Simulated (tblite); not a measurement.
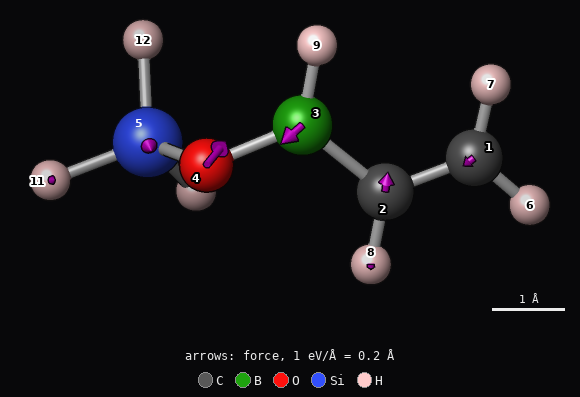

Starting geometry of C$_{2}$H$_{7}$BOSi with the computed forces as purple arrows. A ball-and-stick model, seen at a tilt.

Method: GFN2-xTB geometry optimisation, gas phase (tblite). 

Question: Is this structure relaxed? If not, where do the atoms go?

Answer: It isn't relaxed: the largest force vector, on the O atom, is 3.47 eV/Å. The final displacements have little in common with the starting forces (cosine between the two patterns 0.28). The atom that moves furthest after the best rigid fit is the O atom (1.06 Å). Largest moves by element: O 1.06 Å, H 1.01 Å, C 0.38 Å, B 0.33 Å, Si 0.21 Å. Among the contacts that change: B–Si 2.555 → 2.865 Å, B–O 1.472 → 1.322 Å, O–Si 1.716 → 1.612 Å, C–H 1.068 → 1.086 Å. Bond angles that change, for instance: B–O–Si 106.3° → 155.0°, O–Si–H 110.8° → 104.0°, H–Si–H 108.9° → 114.0°. Among other motions, groups turn about B–O by about 95°, O–Si by about 65°. The energy falls by 88.3 kJ/mol in 103 geometry steps.

The GFN2-xTB geometry optimisation behind this (12 atoms in its input) needed 0.77 s of wall time on one thread of Arm Neoverse N1, with a peak memory of 0.18 GiB. The host was shared with other jobs.
